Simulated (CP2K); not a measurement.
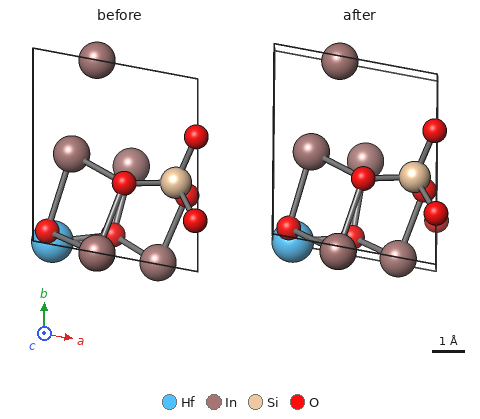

The structure of crystalline HfIn4SiO6 (a generated structure, set up in P1) before (left) and after (right) a relaxation, at one scale.

Style: ball-and-stick. Shown: the cell of the calculation, along the c axis.

The run lets cell and atoms move.

Theory: Kohn-Sham DFT of a periodic cell, PBE with D4, GTH-PBE with UZH-DZVP basis (CP2K 2026.2).

The input:
```
&GLOBAL
  PROJECT hfin4sio6_vcrelax
  RUN_TYPE CELL_OPT
  PRINT_LEVEL LOW
&END GLOBAL
&FORCE_EVAL
  METHOD QS
  STRESS_TENSOR ANALYTICAL
  &DFT
    BASIS_SET_FILE_NAME BASIS_MOLOPT_UZH
    POTENTIAL_FILE_NAME POTENTIAL_UZH
    &MGRID
      CUTOFF 600
      REL_CUTOFF 60
      NGRIDS 4
    &END MGRID
    &QS
      METHOD GPW
      EPS_DEFAULT 1.0E-9
      EXTRAPOLATION USE_PREV_P
    &END QS
    &KPOINTS
      SCHEME MONKHORST-PACK 4 4 3
      GAMMA_CENTERED T
    &END KPOINTS
    &SCF
      SCF_GUESS ATOMIC
      EPS_SCF 1.0E-6
      MAX_SCF 100
      ADDED_MOS 33
      CHOLESKY OFF
      EPS_EIGVAL 1.0E-7
      &DIAGONALIZATION ON
        ALGORITHM STANDARD
      &END DIAGONALIZATION
      &MIXING ON
        METHOD BROYDEN_MIXING
        ALPHA 0.4
        BETA 1.5
        NBUFFER 8
      &END MIXING
      &SMEAR ON
        METHOD FERMI_DIRAC
        ELECTRONIC_TEMPERATURE 580.23
      &END SMEAR
    &END SCF
    &XC
      &XC_FUNCTIONAL PBE
      &END XC_FUNCTIONAL
      &VDW_POTENTIAL
        POTENTIAL_TYPE PAIR_POTENTIAL
        &PAIR_POTENTIAL
          TYPE DFTD4
          REFERENCE_FUNCTIONAL PBE
          D4_CUTOFF 20
        &END PAIR_POTENTIAL
      &END VDW_POTENTIAL
    &END XC
    &PRINT
      &KPOINTS ON
      &END KPOINTS
      &MULLIKEN ON
        &EACH
          CELL_OPT 0
        &END EACH
        ADD_LAST NUMERIC
      &END MULLIKEN
      &MO ON
        ENERGIES T
        OCCUPATION_NUMBERS T
        &EACH
          QS_SCF 0
          CELL_OPT 0
        &END EACH
        ADD_LAST NUMERIC
      &END MO
    &END PRINT
  &END DFT
  &SUBSYS
    &CELL
      ABC 5.6986925986 6.1487103598 7.3079920741
      ALPHA_BETA_GAMMA 98.4881728059 111.8507501139 96.5462894959
      PERIODIC XYZ
    &END CELL
    &COORD
      SCALED
      Hf  0.1179300000 0.0155600000 0.1329200000
      In  0.3884200000 0.9990100000 0.7289100000
      In  0.7586500000 0.0084200000 0.4958600000
      In  0.2346100000 0.4884100000 0.5330000000
      In  0.5964900000 0.4821100000 0.2052800000
      Si  0.8677800000 0.4402900000 0.8554400000
      O   0.5531600000 0.3873800000 0.7929000000
      O   0.9345400000 0.3848300000 0.6559600000
      O   0.9841400000 0.2621800000 0.0034700000
      O   0.9908300000 0.6980600000 0.9845200000
      O   0.0866500000 0.0649300000 0.3937400000
      O   0.4868000000 0.1088300000 0.2179900000
    &END COORD
    &KIND Hf
      BASIS_SET DZVP-MOLOPT-PBE-GTH-q12
      POTENTIAL GTH-PBE-q12
    &END KIND
    &KIND In
      BASIS_SET DZVP-MOLOPT-PBE-GTH-q13
      POTENTIAL GTH-PBE-q13
    &END KIND
    &KIND Si
      BASIS_SET DZVP-MOLOPT-PBE-GTH-q4
      POTENTIAL GTH-PBE-q4
    &END KIND
    &KIND O
      BASIS_SET DZVP-MOLOPT-PBE-GTH-q6
      POTENTIAL GTH-PBE-q6
    &END KIND
    &PRINT
      &ATOMIC_COORDINATES ON
      &END ATOMIC_COORDINATES
      &CELL ON
      &END CELL
    &END PRINT
  &END SUBSYS
  &PRINT
    &FORCES ON
    &END FORCES
    &STRESS_TENSOR ON
    &END STRESS_TENSOR
  &END PRINT
&END FORCE_EVAL
&MOTION
  &CELL_OPT
    OPTIMIZER BFGS
    MAX_ITER 40
    MAX_FORCE [eV*angstrom^-1] 0.05
    RMS_FORCE [eV*angstrom^-1] 0.05
    MAX_DR 1.0E-2
    RMS_DR 1.0E-2
    EXTERNAL_PRESSURE [bar] 0.0
    PRESSURE_TOLERANCE [bar] 200
    KEEP_SPACE_GROUP T
  &END CELL_OPT
  &PRINT
    &TRAJECTORY ON
    &END TRAJECTORY
    &CELL ON
    &END CELL
    &FORCES ON
    &END FORCES
    &STRESS ON
    &END STRESS
    &RESTART OFF
    &END RESTART
    &RESTART_HISTORY OFF
    &END RESTART_HISTORY
  &END PRINT
&END MOTION
```

Run as
```bash
OMP_NUM_THREADS=1 mpirun -n 6 cp2k.psmp -i hfin4sio6_vcrelax.inp -o hfin4sio6_vcrelax.out
```

### Summarise the run.

The energy falls by 0.135 eV per cell of the calculation in 36 geometry steps. The largest force component goes from 0.52 to 0.045 eV/Å. The largest move relative to the cell is that of an In atom, 0.27 Å roughly along [−3 2 −2]. By element the largest moves are In 0.27 Å, O 0.12 Å, Hf 0.05 Å, Si 0.03 Å. The volume changes by −2.9 %, with a 5.699 → 5.644 Å (−1.0 %), b 6.149 → 6.069 Å (−1.3 %), c 7.308 → 7.230 Å (−1.1 %), α 98.5° → 96.9°, β 111.9° → 112.3°, γ 96.5° → 96.0°. Near-neighbour distances that change, for instance: In–O 2.334 → 2.565 Å, In–O 2.374 → 2.452 Å, In–O 2.570 → 2.519 Å, In–O 2.537 → 2.583 Å. Bond angles that change, for instance: Hf–O–In 112.1° → 105.7°, O–Hf–O 112.6° → 116.4°, O–In–O 84.1° → 80.6°. The space group stays P1 (No. 1).

A run of the PBE+D4 cell relaxation behind this (12 atoms in its input) needed 35 min of wall time on 6 MPI ranks of Intel Xeon Platinum 8259CL (Skylake/Cascade Lake). The host was shared with other jobs.
